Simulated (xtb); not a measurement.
C₃CuO₃: geometry relaxation (part 1 of 3)

The run: geometry relaxation of C₃CuO₃ (Cu(CO)3), multiplicity 2, SMILES [O+]#[C-]->[Cu](<-[C-]#[O+])<-[C-]#[O+]. Method and program: GFN2-xTB (xtb 6.7.1).

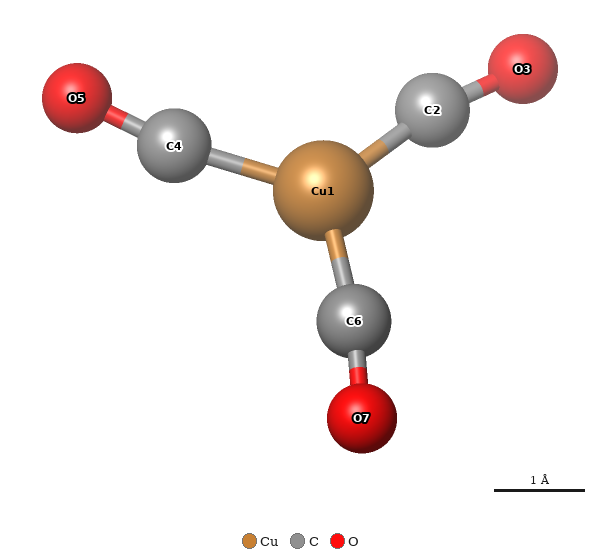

The input geometry (ball-and-stick view, seen at a tilt; atoms are numbered from 1 in the order of the input). Sticks mark near contacts.

The input (coord)
```
$coord
      0.030141131688     -0.026758521925      0.007955746985  cu
      3.148075853753      0.115084320990      0.069258462468  c
      5.397549140724     -0.201614880236      0.010563569037  o
     -1.866784849473      2.652910917317     -0.079595264369  c
     -2.853694318059      4.716113900184     -0.075948092949  o
     -1.460947266948     -2.843414207941      0.088155723714  c
     -2.762571724329     -4.715679263175      0.012869034909  o
$end
```

File detailed.inp
```
$opt
   hessian=lindh-d2
$end
```

Machine: 1 thread of AMD EPYC (Zen 3), 189 GiB of memory available, shared host.

Launch command:
```bash
xtb -o normal -I detailed.inp -u 1 --gfn2 -- coord | tee coord.out
```

The program's output
```
* xtb version 6.7.1
   ID    Z sym.   atoms
    1   29 cu     1
    2    6 c      2, 4, 6
    3    8 o      3, 5, 7

           -------------------------------------------------
          |                Calculation Setup                |
           -------------------------------------------------

          program call               : xtb -o normal -I detailed.inp -u 1 --gfn2 -- coord
          coordinate file            : coord
          omp threads                :                     1

           -------------------------------------------------
          |                 G F N 2 - x T B                 |
           -------------------------------------------------

      * Hamiltonian:
        H0-scaling (s, p, d)           1.850000    2.230000    2.230000
        zeta-weighting                 0.500000
      * Dispersion:
        s8                             2.700000
        a1                             0.520000
        a2                             5.000000
        s9                             5.000000
      * Repulsion:
        kExp                           1.500000    1.000000
        rExp                           1.000000
      * Coulomb:
        alpha                          2.000000
        third order                    shell-resolved
        anisotropic                    true
        a3                             3.000000
        a5                             4.000000
        cn-shift                       1.200000
        cn-exp                         4.000000
        max-rad                        5.000000

          ...................................................
          :                      SETUP                      :
          :.................................................:
          :  # basis functions                  34          :
          :  # atomic orbitals                  33          :
          :  # shells                           15          :
          :  # electrons                        41          :
          :  max. iterations                   250          :
          :  Hamiltonian                  GFN2-xTB          :
          :  restarted?                      false          :
          :  GBSA solvation                  false          :
          :  PC potential                    false          :
          :  electronic temp.          300.0000000     K    :
          :  accuracy                    1.0000000          :
          :  -> integral cutoff          0.2500000E+02      :
          :  -> integral neglect         0.1000000E-07      :
          :  -> SCF convergence          0.1000000E-05 Eh   :
          :  -> wf. convergence          0.1000000E-03 e    :
          :  Broyden damping             0.4000000          :
          :  net charge                          0          :
          :  unpaired electrons                  1          :
          ...................................................

 iter      E             dE          RMSdq      gap      omega  full diag
   1    -22.4931784 -0.224932E+02  0.105E+01    1.12       0.0  T
   2    -22.5040350 -0.108567E-01  0.646E+00    1.07       1.0  T
   3    -22.5110672 -0.703216E-02  0.180E+00    1.18       1.0  T
   4    -22.5127877 -0.172053E-02  0.126E+00    1.18       1.0  T
   5    -22.5052400  0.754770E-02  0.112E+00    1.26       1.0  T
   6    -22.5144448 -0.920485E-02  0.297E-01    1.31       1.0  T
   7    -22.5149408 -0.495997E-03  0.625E-02    1.30       1.0  T
   8    -22.5149248  0.160198E-04  0.708E-02    1.30       1.0  T
   9    -22.5149510 -0.262174E-04  0.293E-02    1.31       1.3  T
  10    -22.5149525 -0.145636E-05  0.270E-02    1.31       1.4  T
  11    -22.5149561 -0.364887E-05  0.902E-03    1.31       4.2  T
  12    -22.5149564 -0.260513E-06  0.515E-03    1.31       7.3  T
  13    -22.5149565 -0.131320E-06  0.550E-04    1.31      68.7  T
  14    -22.5149565  0.808587E-09  0.563E-04    1.31      67.2  T

   *** convergence criteria satisfied after 14 iterations ***

         #    Occupation            Energy/Eh            Energy/eV
      -------------------------------------------------------------
         1        2.0000           -0.8072980             -21.9677
       ...           ...                  ...                  ...
        15        2.0000           -0.5521990             -15.0261
        16        2.0000           -0.4725312             -12.8582
        17        2.0000           -0.4704425             -12.8014
        18        2.0000           -0.4700844             -12.7916
        19        2.0000           -0.4692525             -12.7690
        20        2.0000           -0.4505589             -12.2603
        21        1.0000           -0.3820462             -10.3960 (HOMO)
        22                         -0.3338324              -9.0840 (LUMO)
        23                         -0.3259105              -8.8685
        24                         -0.3182572              -8.6602
        25                         -0.3147178              -8.5639
        26                         -0.3100414              -8.4367
       ...                                ...                  ...
        33                          0.8943703              24.3371
      -------------------------------------------------------------
                  HL-Gap            0.0482138 Eh            1.3120 eV
             Fermi-level           -0.3871210 Eh          -10.5341 eV

 SCC (total)                   0 d,  0 h,  0 min,  0.023 sec
 SCC setup                      ...        0 min,  0.000 sec (  0.833%)
 Dispersion                     ...        0 min,  0.000 sec (  0.397%)
 classical contributions        ...        0 min,  0.000 sec (  0.130%)
 integral evaluation            ...        0 min,  0.003 sec ( 10.873%)
 iterations                     ...        0 min,  0.015 sec ( 64.148%)
 molecular gradient             ...        0 min,  0.005 sec ( 21.976%)
 printout                       ...        0 min,  0.000 sec (  1.481%)

         :::::::::::::::::::::::::::::::::::::::::::::::::::::
         ::                     SUMMARY                     ::
         :::::::::::::::::::::::::::::::::::::::::::::::::::::
         :: total energy             -22.334855113992 Eh    ::
         :: gradient norm              0.293303792444 Eh/a0 ::
         :: HOMO-LUMO gap              1.311965413789 eV    ::
         ::.................................................::
         :: SCC energy               -22.514950940309 Eh    ::
         :: -> isotropic ES           -0.025367741691 Eh    ::
         :: -> anisotropic ES         -0.000358649876 Eh    ::
         :: -> anisotropic XC         -0.008385860904 Eh    ::
         :: -> dispersion             -0.004468616582 Eh    ::
         :: repulsion energy           0.180095826317 Eh    ::
         :: add. restraining           0.000000000000 Eh    ::
         :: total charge              -0.000000000000 e     ::
         :::::::::::::::::::::::::::::::::::::::::::::::::::::

      -----------------------------------------------------------
     |                   =====================                   |
     |                        A N C O P T                        |
     |                   =====================                   |
     |               Approximate Normal Coordinate               |
     |                Rational Function Optimizer                |
      -----------------------------------------------------------
      -----------------------------------------------------------
     |                   =====================                   |
     |                        A N C O P T                        |
     |                   =====================                   |
     |               Approximate Normal Coordinate               |
     |                Rational Function Optimizer                |
      -----------------------------------------------------------

          ...................................................
          :                      SETUP                      :
          :.................................................:
          :   optimization level            normal          :
          :   max. optcycles                   200          :
          :   ANC micro-cycles                  20          :
          :   degrees of freedom                15          :
          :.................................................:
          :   RF solver                   davidson          :
          :   write xtbopt.log                true          :
          :   linear?                        false          :
          :   energy convergence         0.5000000E-05 Eh   :
          :   grad. convergence          0.1000000E-02 Eh/α :
          :   maxmium RF displ.          1.0000000          :
          :   Hlow (freq-cutoff)         0.1000000E-01      :
          :   Hmax (freq-cutoff)         5.0000000          :
          :   S6 in model hess.         20.0000000          :
          ...................................................

generating ANC from exact Hessian ...
Using Lindh-Hessian
 Shifting diagonal of input Hessian by    9.9851969160711356E-003
 Lowest  eigenvalues of input Hessian
    0.000000    0.000000    0.000000    0.000000    0.000000    0.000000
    0.010000    0.010034    0.010090    0.010207    0.039522    0.047846
    0.240021    0.330340    0.376665    0.425147    1.063800    1.127439
 Highest eigenvalues
    0.425147    1.063800    1.127439    2.189235    2.400229    2.562967

........................................................................
.............................. CYCLE    1 ..............................
........................................................................

 iter      E             dE          RMSdq      gap      omega  full diag
   1    -22.5149565 -0.225150E+02  0.610E-04    1.31       0.0  T
   2    -22.5149565 -0.112900E-08  0.438E-04    1.31      86.2  T
   3    -22.5149565 -0.951225E-09  0.143E-04    1.31     265.0  T
     SCC iter.                  ...        0 min,  0.004 sec
     gradient                   ...        0 min,  0.005 sec
 * total energy  :   -22.3348551 Eh     change       -0.1584404E-08 Eh
   gradient norm :     0.2933081 Eh/α   predicted     0.0000000E+00 (-100.00%)
   displ. norm   :     0.1683029 α      lambda       -0.4045798E-01
   maximum displ.:     0.1193718 α      in ANC's #13, #8, #7, ...

........................................................................
.............................. CYCLE    2 ..............................
........................................................................

 iter      E             dE          RMSdq      gap      omega  full diag
   1    -22.5887731 -0.225888E+02  0.967E-01    1.50       0.0  T
   2    -22.5927360 -0.396290E-02  0.811E-01    1.45       1.0  T
   3    -22.5956150 -0.287902E-02  0.305E-01    1.47       1.0  T
   4    -22.5956019  0.131334E-04  0.713E-02    1.47       1.0  T
   5    -22.5956173 -0.154375E-04  0.386E-02    1.48       1.0  T
   6    -22.5956227 -0.544046E-05  0.237E-02    1.48       1.6  T
   7    -22.5956238 -0.109818E-05  0.874E-03    1.48       4.3  T
   8    -22.5956242 -0.340431E-06  0.412E-03    1.48       9.2  T
   9    -22.5956242 -0.526041E-07  0.110E-03    1.48      34.3  T
  10    -22.5956242 -0.141737E-08  0.495E-04    1.48      76.4  T
  11    -22.5956242  0.323052E-09  0.425E-04    1.48      88.9  T
     SCC iter.                  ...        0 min,  0.006 sec
     gradient                   ...        0 min,  0.005 sec
 * total energy  :   -22.3580930 Eh     change       -0.2323793E-01 Eh
   gradient norm :     0.0422061 Eh/α   predicted    -0.2080200E-01 ( -10.48%)
   displ. norm   :     0.5537674 α      lambda       -0.7334927E-02
   maximum displ.:     0.3670593 α      in ANC's #4, #3, #2, ...

........................................................................
.............................. CYCLE    3 ..............................
........................................................................

 iter      E             dE          RMSdq      gap      omega  full diag
   1    -22.5753835 -0.225754E+02  0.121E+00    1.13       0.0  T
   2    -22.5757804 -0.396874E-03  0.758E-01    1.11       1.0  T
   3    -22.5753921  0.388220E-03  0.516E-01    1.12       1.0  T
   4    -22.5761579 -0.765763E-03  0.197E-01    1.10       1.0  T
   5    -22.5761799 -0.219456E-04  0.164E-01    1.10       1.0  T
   6    -22.5762411 -0.612893E-04  0.596E-02    1.09       1.0  T
   7    -22.5762581 -0.169130E-04  0.258E-02    1.09       1.5  T
   8    -22.5762540  0.409928E-05  0.281E-02    1.09       1.3  T
   9    -22.5762586 -0.467035E-05  0.133E-02    1.09       2.8  T
  10    -22.5762592 -0.592471E-06  0.510E-03    1.08       7.4  T
  11    -22.5762593 -0.273397E-07  0.271E-03    1.08      14.0  T
  12    -22.5762593 -0.144443E-07  0.448E-04    1.08      84.4  T
  13    -22.5762593 -0.438583E-10  0.218E-04    1.08     173.1  T
     SCC iter.                  ...        0 min,  0.007 sec
     gradient                   ...        0 min,  0.005 sec
 * total energy  :   -22.3407607 Eh     change        0.1733239E-01 Eh
   gradient norm :     0.0843256 Eh/α   predicted    -0.4792116E-02 (-127.65%)
   displ. norm   :     0.3874725 α      lambda       -0.3031209E-01
   maximum displ.:     0.2468750 α      in ANC's #4, #3, #2, ...

........................................................................
.............................. CYCLE    4 ..............................
........................................................................
```

The xtb run behind this (7 atoms in its input) took 0.27 s (wall time) on one thread of AMD EPYC (Zen 3). The machine was shared with other jobs, which can slow a run.
